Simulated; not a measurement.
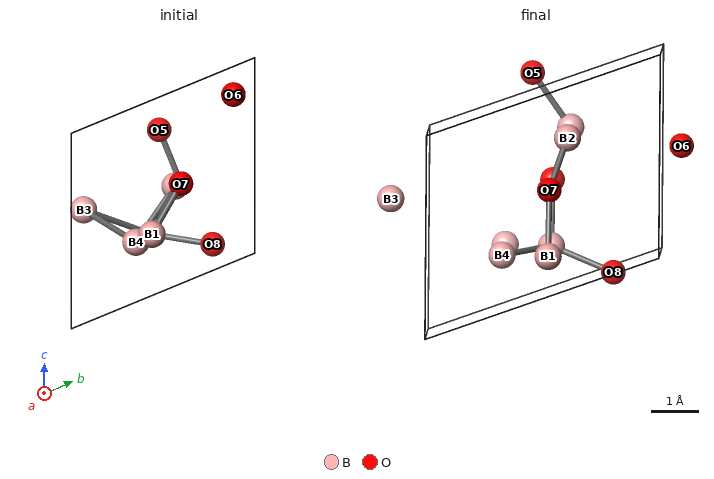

The structure of a crystal of BO (built on the random type) (coarse preliminary run) before (left) and after (right) a relaxation, at one scale.

Style: ball-and-stick. Shown: the cell of the calculation, reduced to other axes, along the a axis. Lengths and directions refer to the drawn axes.

Case: random cell without symmetry.

Method: DFT PBE, scalar-relativistic, plane waves, PAW. Settings: plane-wave cutoff 420 eV; k-point mesh 4 × 6 × 4; occupations gaussian; smearing width 0.1 eV; no spin polarisation; cell and atoms relaxed; force threshold 0.04 eV/Å; at most 70 steps.

Question: Summarise the run.

Answer: The energy falls by 3938 meV per atom in 35 accepted moves (41 points after the start). The largest force component goes from 25 to 0.014 eV/Å. The pressure goes from 77.91 to 0.04 GPa. The line search rejected the trial steps at points 20, 39 of the run, counted from 0. At 4 points the geometry stayed and the basis and grid were re-selected for the new cell (energy shift of 53.6 meV per atom at most each time). The largest move relative to the cell is that of O6, 1.92 Å along [−1 1 −2]. By element the largest moves are O 1.92 Å, B 1.61 Å. Cell: a 3.759 → 3.991 Å (+6.2 %), b 4.327 → 5.354 Å (+23.7 %), c 4.390 → 4.516 Å (+2.9 %), α 66.3° → 69.8°, β 73.6° → 79.8°, γ 81.7° → 86.8°. Volume +42.2 %. Near-neighbour distances that change, for instance: B2–B3 2.263 → 4.335 Å, O5–O6 1.790 → 3.839 Å, B1–B3 1.948 → 3.936 Å, B2–B4 1.551 → 3.408 Å. New near contacts form: B2–B3 (2.31 → 1.72 Å), B2–O5 (2.04 → 1.49 Å), B3–O6 (2.04 → 1.37 Å), B3–O8 (2.18 → 1.37 Å). Near contacts open: B1–B4 (1.20 → 2.79 Å), B2–B4 (1.55 → 3.41 Å), O5–O7 (1.31 → 2.35 Å). Bond angles that change, for instance: B1–O7–B2 102.2° → 156.4°, O7–B1–O8 78.7° → 112.8°. The space group stays P1 (No. 1).

Run time: the PBE cell relaxation behind this (8 atoms in its input) took 3.5 min (wall time) on one thread (processor not recorded). The program was a development build.
